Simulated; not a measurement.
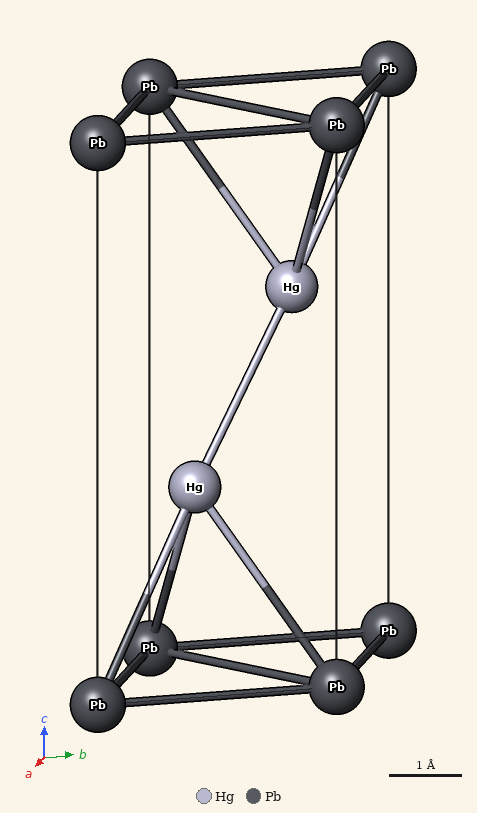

Crystal structure, ball-and-stick style, seen slightly off an axis. Atoms at the boundary of the conventional unit cell (the box) are drawn once for each face, edge or corner they touch. Cell: a = 3.50 Å, b = 3.50 Å, c = 8.04 Å, α = 90.00°, β = 90.00°, γ = 120.00°.

Provenance: a structure type filled with these elements by a generator (whether the compound takes this form wasn't checked). Earlier steps of the study, as a rule a relaxation of our own, may have changed the cell and positions, so they can lie some per cent off the listed ones. A calculation with the program used it as input.

Q: State composition, symmetry and coordination.

A: The solid is Hg2Pb. It belongs to space group P-3m1 (No. 164) and has a primitive hexagonal lattice. Cell content: 2 Hg, 1 Pb, that is 1 formula unit. Each Hg is bonded to nine Hg and three Pb in a distorted cuboctahedral arrangement (about 3.2 to 3.5 Å to Hg, 3.4 Å to Pb). Pb is linked to six Hg and six Pb in a cuboctahedral arrangement (about 3.4 Å to Hg, 3.5 Å to Pb). The bonds build a three-dimensional framework.

Run with DFT PBE, scalar-relativistic, plane waves, PAW and these settings: plane waves to 420 eV, an 18×18×6 grid in reciprocal space, Gaussian smearing of 0.1 eV, no spin polarisation.

Q: What is the electronic character?

A: A metal: bands cross the Fermi level.

Q: What are the atomic charges by Bader's partition?

A: Hg -0.11 e; Pb +0.23 e.

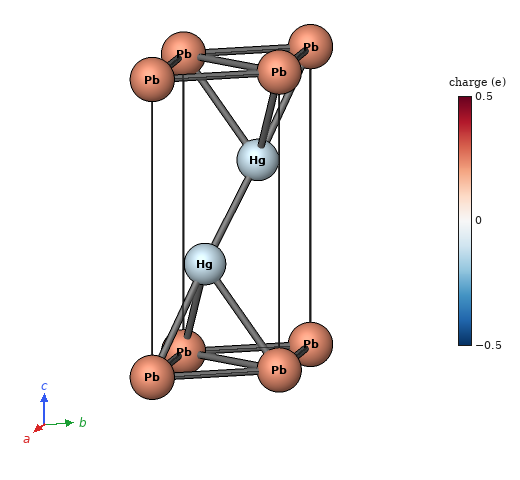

The atoms coloured by those charges. The run's cell of 3 atoms is drawn.

Q: Is this an equilibrium geometry for the method given?

A: Yes. All forces vanish to within 0.01 eV/Å. The pressure is 0.0 GPa, close to zero.

Time and hardware: the PBE single point behind this (3 atoms in its input) took 72 s (wall time) on one thread of Intel Xeon at 2.7 GHz, with a peak memory of 0.92 GiB. Command: `dft run input.yaml --threads 1 --pin off --max-ram 2560MiB --backend cpu --events-out ev --progress --plain --runs-dir out`. The host was shared with other jobs. The program was a development build.
